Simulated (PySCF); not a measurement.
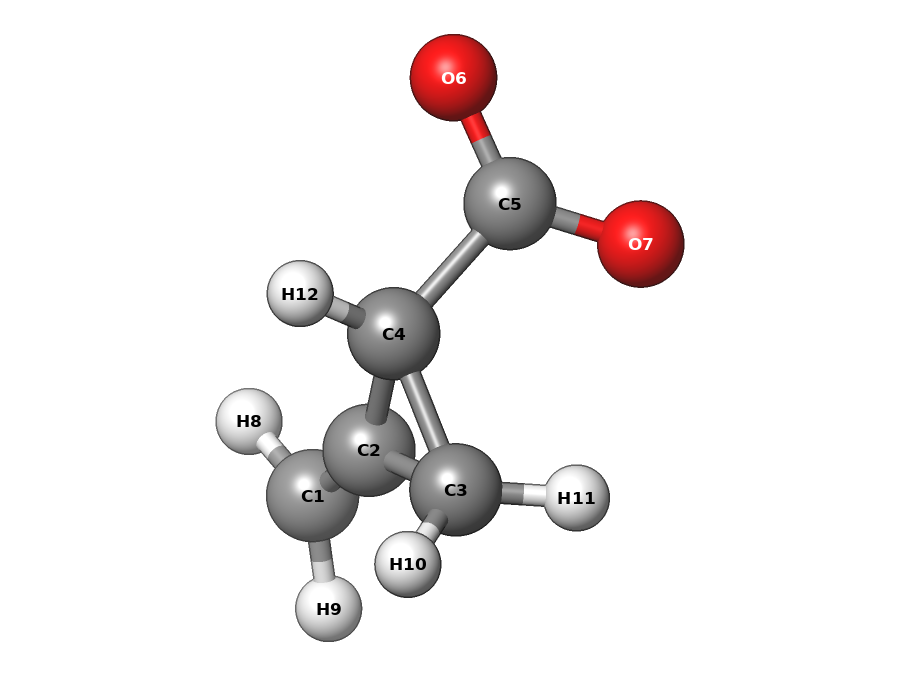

Charge −1, singlet. Computed geometry: GFN2-xTB optimisation. No frequency run is at hand to confirm it as a minimum. Properties computed with delta-SCF UKS SCAN, pcX-2 on the ionised atom, pcseg-1 elsewhere, spin-free X2C (PySCF 2.14.0).

Give the core-electron binding energies (to vacuum) of C1 1s, C2 1s, C3 1s, C4 1s, C5 1s, O6 1s, O7 1s.

```csv
atom,level,binding energy (eV)
C1,1s,285.7
C2,1s,286.3
C3,1s,286.2
C4,1s,285.9
C5,1s,288.0
O6,1s,530.8
O7,1s,530.9
```

The PySCF run behind this (12 atoms in its input) took 96 s (wall time) on one thread (processor not recorded).
